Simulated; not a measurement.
Nudged elastic band, with input and output: Si2PH9 (part 1 of 2)

The run: nudged elastic band of Si2PH9. Method and program: RKS PBE/6-31G*.

It belongs to a series of runs on one base structure; here: band between the two ends. Figures and captions count atoms from 1; the log counts them from 0 in places.

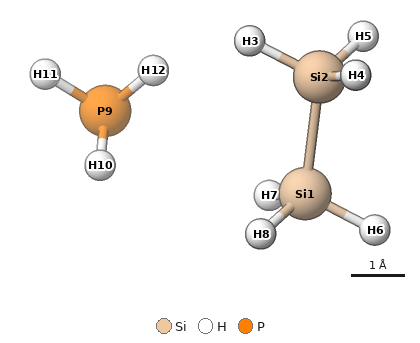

Fig. 1: The structure as given in the input (ball-and-stick view, seen at a tilt; atoms are numbered from 1 in the order of the input). Bond lengths as drawn: H–P 1.44 Å, H–Si 1.50 Å and Si–Si 2.35 Å.

## Key numbers

```tsv
quantity	value
outcome	converged
highest image above the start	2.631 eV
highest image above the end	2.744 eV
hardware	1 thread of Arm Neoverse V2, 24 GiB of memory available, shared host
wall time	9.5 min
peak memory	0.13 GiB
```

Whether the highest image is a saddle point, and of what order, was not checked.

## The input
```yaml
crystal:
  periodic: [false, false, false]
  atoms:
    - { symbol: Si, position_ang: [0.625862, -0.139333, 0.157149] }
    - { symbol: Si, position_ang: [0.797126, -0.044893, 2.498253] }
    - { symbol: H, position_ang: [-0.448656, -0.575283, 3.148379] }
    - { symbol: H, position_ang: [1.96124, -0.865337, 2.973683] }
    - { symbol: H, position_ang: [0.997731, 1.372454, 2.952417] }
    - { symbol: H, position_ang: [1.874614, 0.379407, -0.493795] }
    - { symbol: H, position_ang: [-0.533023, 0.687892, -0.318547] }
    - { symbol: H, position_ang: [0.410559, -1.555453, -0.290881] }
    - { symbol: P, position_ang: [-3.904616, 0.357892, 0.864029] }
    - { symbol: H, position_ang: [-3.402522, -0.807329, 0.19148] }
    - { symbol: H, position_ang: [-4.823336, -0.414435, 1.652766] }
    - { symbol: H, position_ang: [-2.885579, 0.292319, 1.874066] }
basis:
  gaussian: { orbitals: "6-31G*" }
hamiltonian:
  xc: pbe
neb:
  order_check: false
  images: 9
  f_tol: 0.05
  max_iterations: 57
  final_atoms:
    - { symbol: Si, position_ang: [-0.88835954, -0.10923599, -0.7828067] }
    - { symbol: Si, position_ang: [0.38446399, -0.18418469, 3.56749234] }
    - { symbol: H, position_ang: [0.49135287, -0.52002365, 5.0238082] }
    - { symbol: H, position_ang: [1.55567086, -0.76013584, 2.83262862] }
    - { symbol: H, position_ang: [0.36554776, 1.30386789, 3.39621979] }
    - { symbol: H, position_ang: [-0.07627277, 0.63816882, 0.23607255] }
    - { symbol: H, position_ang: [-0.78920611, 0.61334323, -2.09317929] }
    - { symbol: H, position_ang: [-0.30367304, -1.48026166, -0.94778157] }
    - { symbol: P, position_ang: [-3.09471836, -0.33562838, -0.25763183] }
    - { symbol: H, position_ang: [-2.83609834, -0.7550427, 1.09315859] }
    - { symbol: H, position_ang: [-3.25508772, 1.04115421, 0.12342535] }
    - { symbol: H, position_ang: [-0.8842196, -0.76412024, 3.01759296] }
  initial_path:
    images:
      - { positions_ang: [[0.625862, -0.139333, 0.157149], [0.797126, -0.044893, 2.498253], [-0.448656, -0.575283, 3.148379], [1.96124, -0.865337, 2.973683], [0.997731, 1.372454, 2.952417], [1.874614, 0.379407, -0.493795], [-0.533023, 0.687892, -0.318547], [0.410559, -1.555453, -0.290881], [-3.904616, 0.357892, 0.864029], [-3.402522, -0.807329, 0.19148], [-4.823336, -0.414435, 1.652766], [-2.885579, 0.292319, 1.874066]] }
      - { positions_ang: [[0.50301098, -0.11969322, 0.12657918], [0.63534489, -0.02769644, 2.51317796], [-0.62519579, -0.5300092, 3.13090674], [1.76747882, -0.86803441, 2.99877413], [0.85624009, 1.37752093, 2.96590718], [1.77824592, 0.29200044, -0.48884921], [-0.56051486, 0.77722721, -0.3600407], [0.19388767, -1.49376472, -0.32266455], [-3.59347491, 0.28341071, 0.84410092], [-3.34378337, -0.83077127, 0.14975524], [-4.34095657, -0.41110033, 1.74826019], [-2.60088287, 0.2388113, 1.90309192]] }
      - { positions_ang: [[0.38015997, -0.10005345, 0.09600937], [0.47356378, -0.01049988, 2.52810292], [-0.80173557, -0.48473539, 3.11343449], [1.57371764, -0.87073182, 3.02386525], [0.71474917, 1.38258786, 2.97939737], [1.68187784, 0.20459387, -0.48390342], [-0.58800671, 0.86656241, -0.40153441], [-0.02278365, -1.43207644, -0.35444811], [-3.28233383, 0.20892943, 0.82417285], [-3.28504474, -0.85421354, 0.10803047], [-3.85857715, -0.40776566, 1.84375438], [-2.31618674, 0.1853036, 1.93211784]] }
      - { positions_ang: [[0.25730895, -0.08041367, 0.06543955], [0.31178266, 0.00669668, 2.54302788], [-0.97827536, -0.43946159, 3.09596223], [1.37995645, -0.87342923, 3.04895638], [0.57325826, 1.38765479, 2.99288755], [1.58550975, 0.11718731, -0.47895763], [-0.61549857, 0.95589762, -0.44302811], [-0.23945498, -1.37038815, -0.38623166], [-2.97119274, 0.13444814, 0.80424477], [-3.22630611, -0.87765582, 0.06630571], [-3.37619772, -0.40443098, 1.93924856], [-2.03149061, 0.13179591, 1.96114376]] }
      - { positions_ang: [[0.13445794, -0.0607739, 0.03486974], [0.15000155, 0.02389323, 2.55795284], [-1.15481515, -0.39418779, 3.07848998], [1.18619527, -0.87612664, 3.07404751], [0.43176734, 1.39272172, 3.00637774], [1.48914167, 0.02978074, -0.47401184], [-0.64299042, 1.04523283, -0.48452181], [-0.45612631, -1.30869987, -0.41801522], [-2.66005165, 0.05996686, 0.7843167], [-3.16756747, -0.90109809, 0.02458095], [-2.89381829, -0.40109631, 2.03474275], [-1.74679449, 0.07828821, 1.99016968]] }
      - { positions_ang: [[0.01160692, -0.04113412, 0.00429992], [-0.01177956, 0.04108979, 2.5728778], [-1.33135493, -0.34891398, 3.06101772], [0.99243409, -0.87882405, 3.09913863], [0.29027643, 1.39778866, 3.01986792], [1.39277359, -0.05762582, -0.46906605], [-0.67048228, 1.13456803, -0.52601552], [-0.67279763, -1.24701159, -0.44979877], [-2.34891056, -0.01451443, 0.76438862], [-3.10882884, -0.92454036, -0.01714382], [-2.41143887, -0.39776164, 2.13023694], [-1.46209836, 0.02478051, 2.0191956]] }
      - { positions_ang: [[-0.16838637, -0.05475449, -0.1531214], [0.06746915, -0.0039651, 2.77180071], [-0.96681337, -0.38313592, 3.45357581], [1.10508145, -0.85508641, 3.04583663], [0.30533069, 1.3790045, 3.09513829], [1.09896432, 0.08153311, -0.32803833], [-0.69422704, 1.03032307, -0.83944827], [-0.59897271, -1.2936616, -0.54939533], [-2.49807212, -0.07873722, 0.55998453], [-3.05428274, -0.89064083, 0.20491666], [-2.58016864, -0.10997847, 1.72887462], [-1.34652261, -0.13299964, 2.21887507]] }
      - { positions_ang: [[-0.34837966, -0.06837487, -0.31054273], [0.14671786, -0.04902, 2.97072361], [-0.60227181, -0.41735785, 3.84613391], [1.2177288, -0.83134877, 2.99253463], [0.32038496, 1.36022035, 3.17040867], [0.80515505, 0.22069203, -0.18701061], [-0.71797181, 0.92607811, -1.15288102], [-0.52514779, -1.34031162, -0.64899189], [-2.64723368, -0.14296001, 0.35558044], [-2.99973664, -0.85674129, 0.42697714], [-2.74889841, 0.1778047, 1.3275123], [-1.23094686, -0.29077979, 2.41855454]] }
      - { positions_ang: [[-0.52837295, -0.08199524, -0.46796405], [0.22596657, -0.0940749, 3.16964652], [-0.23773025, -0.45157978, 4.23869201], [1.33037616, -0.80761112, 2.93923263], [0.33543923, 1.3414362, 3.24567904], [0.51134578, 0.35985096, -0.04598289], [-0.74171658, 0.82183315, -1.46631378], [-0.45132288, -1.38696163, -0.74858845], [-2.79639524, -0.2071828, 0.15117635], [-2.94519054, -0.82284176, 0.64903763], [-2.91762818, 0.46558787, 0.92614999], [-1.1153711, -0.44855994, 2.61823401]] }
      - { positions_ang: [[-0.70836625, -0.09561561, -0.62538538], [0.30521528, -0.13912979, 3.36856943], [0.12681131, -0.48580172, 4.6312501], [1.44302351, -0.78387348, 2.88593062], [0.35049349, 1.32265205, 3.32094942], [0.21753651, 0.49900989, 0.09504483], [-0.76546134, 0.71758819, -1.77974653], [-0.37749796, -1.43361165, -0.84818501], [-2.9455568, -0.27140559, -0.05322774], [-2.89064444, -0.78894223, 0.87109811], [-3.08635795, 0.75337104, 0.52478767], [-0.99979535, -0.60634009, 2.81791348]] }
      - { positions_ang: [[-0.88835954, -0.10923599, -0.7828067], [0.38446399, -0.18418469, 3.56749234], [0.49135287, -0.52002365, 5.0238082], [1.55567086, -0.76013584, 2.83262862], [0.36554776, 1.30386789, 3.39621979], [-0.07627277, 0.63816882, 0.23607255], [-0.78920611, 0.61334323, -2.09317929], [-0.30367304, -1.48026166, -0.94778157], [-3.09471836, -0.33562838, -0.25763183], [-2.83609834, -0.7550427, 1.09315859], [-3.25508772, 1.04115421, 0.12342535], [-0.8842196, -0.76412024, 3.01759296]] }
```

Launched with:
```bash
dft run input.yaml --threads 1 --pin off --max-ram 2048MiB --backend cpu --events-out ev --progress --plain --runs-dir out
```

## Log
```
Engine: dft, aarch64-unknown-linux-gnu
Functional definition: PBE
  parameter kappa = 0.804
  parameter beta = 0.06672455060314922
  exchange = pbe_x(kappa = kappa, mu = beta*pi^2/3)
  correlation = pbe_c(beta = beta)
1034 factors; their error is unknown
mean field evaluation 1: about -25173.8248 eV, gradient 1.6e1 eV
mean field evaluation 2: about -25174.5874 eV, gradient 1.2e1 eV
mean field evaluation 4: about -25175.0699 eV, gradient 4.9e-1 eV
mean field evaluation 8: about -25174.9909 eV, gradient 1.3e-2 eV
mean field -25174.99088377 eV, -925.1638507570 hartree, gradient 6.0e-5 eV, S^2 0.000000; 0 other end points of the search recorded, 0 dependent functions left out
the calculation of the forces begins
reference -25174.99092936 eV, -925.1638524322 hartree; 26, 26 occupied and 49, 49 virtual orbitals, 1034 factors
1034 factors; their error is unknown
mean field evaluation 16: about -25175.1387 eV, gradient 3.5e0 eV
mean field -25175.10436438 eV, -925.1680210922 hartree, gradient 5.8e-5 eV, S^2 0.000000; 0 other end points of the search recorded, 0 dependent functions left out
[... from here on the field's lines of each further geometry are left out, up to the last ...]
NEB iter   1: max|band force component| = 6.765e1 eV/Å  barrier→ = 23.7944 eV  barrier← = 23.9078 eV  Δτ_max = 0.2000 Å  (290 SCF iters)
NEB iter   2: max|band force component| = 3.996e1 eV/Å  barrier→ = 13.7393 eV  barrier← = 13.8528 eV  Δτ_max = 0.2000 Å  (243 SCF iters)
NEB iter   3: max|band force component| = 1.931e1 eV/Å  barrier→ = 5.5215 eV  barrier← = 5.6350 eV  Δτ_max = 0.1991 Å  (240 SCF iters)
NEB iter   4: max|band force component| = 9.469e0 eV/Å  barrier→ = 4.2515 eV  barrier← = 4.3650 eV  Δτ_max = 0.2000 Å  (233 SCF iters)
NEB iter   5: max|band force component| = 4.271e0 eV/Å  barrier→ = 3.6340 eV  barrier← = 3.7475 eV  Δτ_max = 0.2000 Å  (229 SCF iters)
NEB iter   6: max|band force component| = 1.737e0 eV/Å  barrier→ = 2.8316 eV  barrier← = 2.9451 eV  Δτ_max = 0.2000 Å  (231 SCF iters)
NEB iter   7: max|band force component| = 1.422e0 eV/Å  barrier→ = 2.3394 eV  barrier← = 2.4529 eV  Δτ_max = 0.1035 Å  (227 SCF iters)
NEB iter   8: max|band force component| = 8.081e-1 eV/Å  barrier→ = 2.3283 eV  barrier← = 2.4418 eV  Δτ_max = 0.1009 Å  (229 SCF iters)
NEB iter   9: max|band force component| = 6.544e-1 eV/Å  barrier→ = 2.4571 eV  barrier← = 2.5706 eV  Δτ_max = 0.1012 Å  (227 SCF iters)
NEB iter  10: max|band force component| = 5.924e-1 eV/Å  barrier→ = 2.5320 eV  barrier← = 2.6455 eV  Δτ_max = 0.1016 Å  (221 SCF iters)
NEB iter  11: max|band force component| = 9.357e-1 eV/Å  barrier→ = 2.5946 eV  barrier← = 2.7081 eV  CI = image 4  Δτ_max = 0.2000 Å  (224 SCF iters)
NEB iter  12: max|band force component| = 1.088e0 eV/Å  barrier→ = 2.9822 eV  barrier← = 3.0957 eV  CI = image 4  Δτ_max = 0.1023 Å  (231 SCF iters)
NEB iter  13: max|band force component| = 9.172e-1 eV/Å  barrier→ = 2.9296 eV  barrier← = 3.0431 eV  CI = image 4  Δτ_max = 0.2000 Å  (225 SCF iters)
NEB iter  14: max|band force component| = 5.790e-1 eV/Å  barrier→ = 2.8088 eV  barrier← = 2.9223 eV  CI = image 4  Δτ_max = 0.1973 Å  (223 SCF iters)
NEB iter  15: max|band force component| = 4.428e-1 eV/Å  barrier→ = 2.7162 eV  barrier← = 2.8297 eV  CI = image 4  Δτ_max = 0.2000 Å  (222 SCF iters)
NEB iter  16: max|band force component| = 3.160e-1 eV/Å  barrier→ = 2.7092 eV  barrier← = 2.8227 eV  CI = image 4  Δτ_max = 0.2000 Å  (220 SCF iters)
NEB iter  17: max|band force component| = 4.319e-1 eV/Å  barrier→ = 2.6914 eV  barrier← = 2.8049 eV  CI = image 4  Δτ_max = 0.1003 Å  (221 SCF iters)
NEB iter  18: max|band force component| = 2.243e-1 eV/Å  barrier→ = 2.6726 eV  barrier← = 2.7860 eV  CI = image 4  Δτ_max = 0.1999 Å  (219 SCF iters)
NEB iter  19: max|band force component| = 3.667e-1 eV/Å  barrier→ = 2.6502 eV  barrier← = 2.7637 eV  CI = image 4  Δτ_max = 0.0998 Å  (224 SCF iters)
NEB iter  20: max|band force component| = 3.941e-1 eV/Å  barrier→ = 2.6403 eV  barrier← = 2.7538 eV  CI = image 4  Δτ_max = 0.0502 Å  (222 SCF iters)
NEB iter  21: max|band force component| = 3.097e-1 eV/Å  barrier→ = 2.6345 eV  barrier← = 2.7480 eV  CI = image 4  Δτ_max = 0.0501 Å  (209 SCF iters)
NEB iter  22: max|band force component| = 1.748e-1 eV/Å  barrier→ = 2.6326 eV  barrier← = 2.7461 eV  CI = image 4  Δτ_max = 0.0500 Å  (224 SCF iters)
NEB iter  23: max|band force component| = 5.336e-2 eV/Å  barrier→ = 2.6319 eV  barrier← = 2.7454 eV  CI = image 4  Δτ_max = 0.0632 Å  (217 SCF iters)
NEB iter  24: max|band force component| = 5.887e-2 eV/Å  barrier→ = 2.6314 eV  barrier← = 2.7449 eV  CI = image 4  Δτ_max = 0.0320 Å  (224 SCF iters)
NEB iter  25: max|band force component| = 7.393e-2 eV/Å  barrier→ = 2.6311 eV  barrier← = 2.7446 eV  CI = image 4  Δτ_max = 0.0161 Å  (227 SCF iters)
NEB iter  26: max|band force component| = 4.716e-2 eV/Å  barrier→ = 2.6310 eV  barrier← = 2.7445 eV  CI = image 4  Δτ_max = 0.0160 Å  (218 SCF iters)
the calculation of the forces begins
reference -25175.09990515 eV, -925.1678572188 hartree; 26, 26 occupied and 49, 49 virtual orbitals, 1034 factors
1034 factors; their error is unknown
mean field -25172.35999012 eV, -925.0671671984 hartree, gradient 8.8e-6 eV, S^2 0.000000; 1 other end points of the search recorded, 0 dependent functions left out
the calculation of the forces begins
reference -25172.36003200 eV, -925.0671687376 hartree; 26, 26 occupied and 49, 49 virtual orbitals, 1034 factors
NEB iter  27: max|band force component| = 4.631e-2 eV/Å  barrier→ = 2.6309 eV  barrier← = 2.7444 eV  CI = image 4  Δτ_max = 0.0000 Å  (245 SCF iters)
```
